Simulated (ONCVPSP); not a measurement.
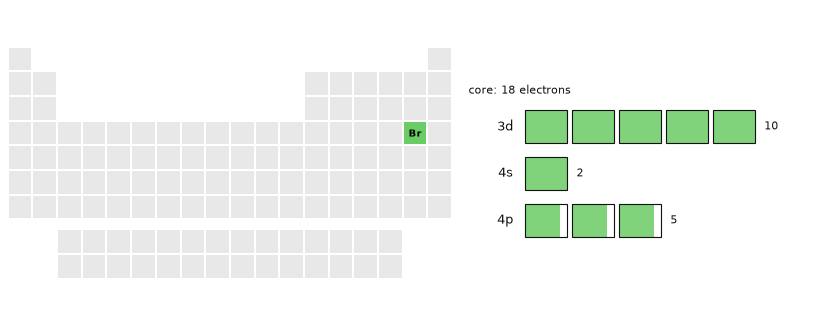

Fig. 1: Left, the place of bromine in the periodic table; right, the valence shells of the reference configuration: a box for each of the 2l + 1 orbitals, shaded by the share of the shell that is filled, with the electron count at the right.

Br: pseudopotential generation

System: bromine (Br, Z = 35), core [Ar], reference valence 3d10 4s2 4p5, valence charge 17.
Method: ONCV potential, revPBE, fully relativistic, made with ONCVPSP 4.0.1.

### The input
```
# ATOM AND REFERENCE CONFIGURATION
# atsym  z   nc   nv     iexc    psfile
  Br 35.00    5    3  -102130      upf
#
#   n    l    f
    1    0    2.00
    2    0    2.00
    2    1    6.00
    3    0    2.00
    3    1    6.00
    3    2   10.00
    4    0    2.00
    4    1    5.00
#
# PSEUDOPOTENTIAL AND OPTIMIZATION
# lmax
    2
#
#   l,   rc,      ep,       ncon, nbas, qcut
    0    1.05    0.00    4    8    5.40
    1    1.85    0.00    4    8    4.60
    2    1.15    0.00    4    8   10.80
#
# LOCAL POTENTIAL
# lloc, lpopt,  rc(5),   dvloc0
    4    5    0.95    0.00
#
# VANDERBILT-KLEINMAN-BYLANDER PROJECTORs
# l, nproj, debl
    0    1    2.70
    1    2    3.60
    2    2    1.70
#
# MODEL CORE CHARGE
# icmod, fcfact, rcfact
    3    4.75    1.40
#
# LOG DERIVATIVE ANALYSIS
# epsh1, epsh2, depsh
   -4.00    5.00    0.02
#
# OUTPUT GRID
# rlmax, drl
    6.00    0.01
#
# TEST CONFIGURATIONS
# ncnf
    4
# nvcnf
#   n    l    f
    3
    3    2   10.00
    4    0    2.00
    4    1    4.00
#
    3
    3    2   10.00
    4    0    2.00
    4    1    3.00
#
    3
    3    2   10.00
    4    0    2.00
    4    1    2.00
#
    3
    3    2   10.00
    4    0    2.00
    4    1    1.00
#
```

Hardware: 1 CPU thread, shared host.

Run as:
```bash
oncvpspr.x < Br.dat > Br.out
```

### Log (extracts)
```
ONCVPSP  (Optimized Norm-Conservinng Vanderbilt PSeudopotential)
relativistic version 4.0.1

#   n    l    f        energy (Ha)
    1    0    2.00    -4.8929025D+02
    2    0    2.00    -6.3663145D+01
    2    1    6.00    -5.5573564D+01    -5.7319050D+01
    3    0    2.00    -8.7475728D+00
    3    1    6.00    -6.2914635D+00    -6.5425000D+00
    3    2   10.00    -2.4322677D+00    -2.4721374D+00
    4    0    2.00    -7.3757162D-01
    4    1    5.00    -2.8149188D-01    -2.9961180D-01

Reference configufation results
  iterations    25
  all-electron total energy (Ha)   -2.60676430D+03

Begin loop to  construct optimized pseudo wave functions
and semi-local pseudopoentials for all angular momenta

Calculating optimized projector #   1

 for l=   0

    Fraction of norm inside rc  0.122891
    Optimizing pswf for qcut=   5.40 a_B^-1,  ecut=  14.56 Ha

optimize: ERROR ps0norm > uunorm, code will stop
```

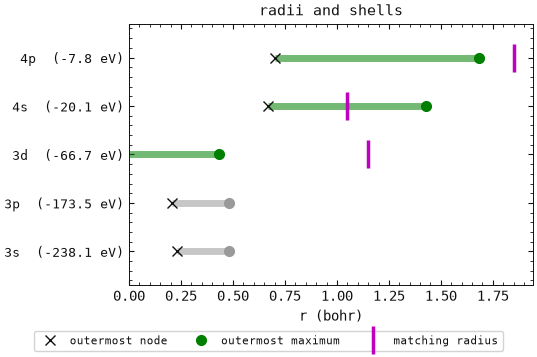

Fig. 2: Outer shells of the all-electron reference atom: each bar runs from the outermost node (or the nucleus) to the outermost maximum of u(r); the tick is the radius chosen for the pseudo-wave. Shells without a tick have no pseudo-wave of their own. Levels, nodes and maxima are from ld1.x, scalar-relativistic.

- Radii against the shells: 3d: 1.15 bohr, outside the maximum; 4s: 1.05 bohr, between node and maximum; 4p: 1.85 bohr, outside the maximum.

### Outcome

```
quantity                value
 outcome  ended with an error
```

### What went wrong

The generator stopped with the message “optimize: ERROR ps0norm > uunorm, code will stop”. In words: the continuity conditions at rc already need more norm inside rc than the all-electron wave has, so norm conservation cannot be met. It was at work on the s channel when it stopped.

Cost: the ONCVPSP run behind this lasted 0.22 s of wall time on one thread (processor not recorded).
